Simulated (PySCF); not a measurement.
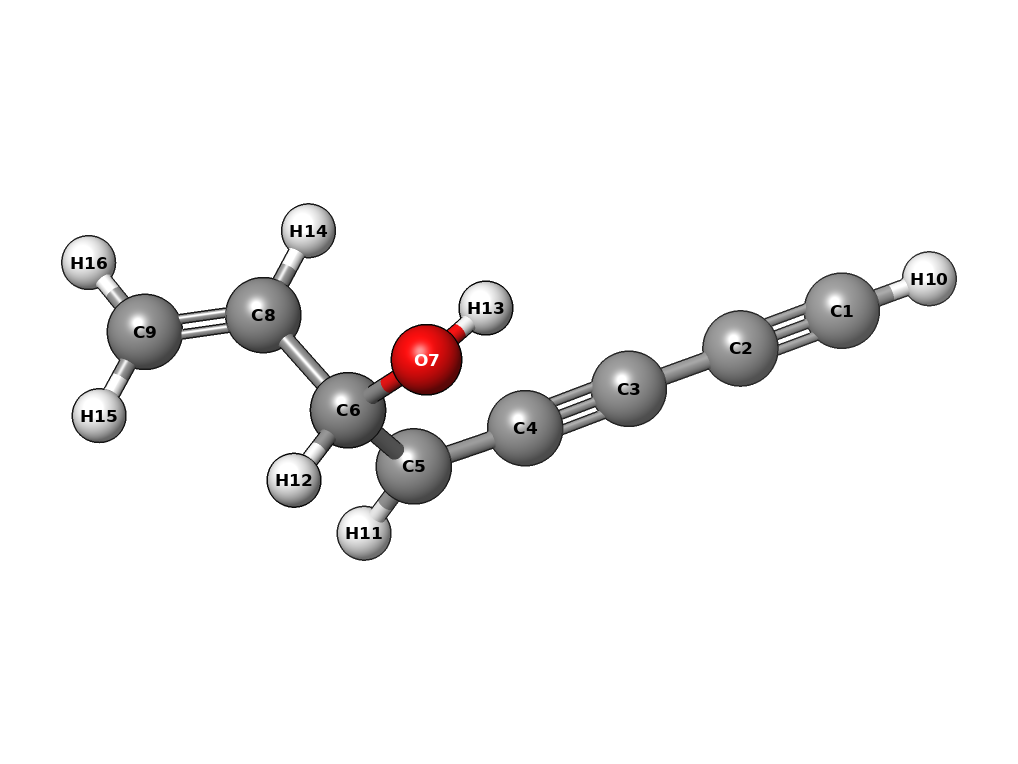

State: neutral, doublet. The geometry was computed by an optimisation with GFN2-xTB. No frequency run is at hand to confirm it as a minimum. Method: UKS B3LYP, pcH-1 on C H O, non-relativistic (PySCF 2.14.0). Fermi-contact and spin-dipolar terms alone, no spin-orbit part.

### Which nucleus has the largest dipolar (anisotropic) hyperfine coupling?

13C at C5: principal values −50.6, −49.5, 100.0 MHz.

List the isotropic and dipolar parts for the nuclei with the largest dipolar parts, one of each equivalent set.

| atom | isotope | a_iso (MHz) | dipolar part (MHz) |
| --- | --- | --- | --- |
| C5 | 13C | 56.0 | −50.6, −49.5, 100.0 |
| C3 | 13C | 44.0 | −41.9, −29.4, 71.3 |
| C1 | 13C | 30.7 | −30.1, −17.8, 47.9 |
| H11 | 1H | −45.8 | −22.9, −0.9, 23.8 |
| C4 | 13C | −60.6 | −21.2, −2.0, 23.2 |
| C2 | 13C | −47.7 | −15.7, −0.7, 16.4 |
| H10 | 1H | −28.2 | −12.5, −1.8, 14.3 |
| C9 | 13C | 3.4 | −4.5, −3.8, 8.2 |

The PySCF run behind this (16 atoms in its input) took 85 s (wall time) on one thread of Arm Neoverse V1, with a peak memory of 0.98 GiB. The host was shared, so the time is rough.
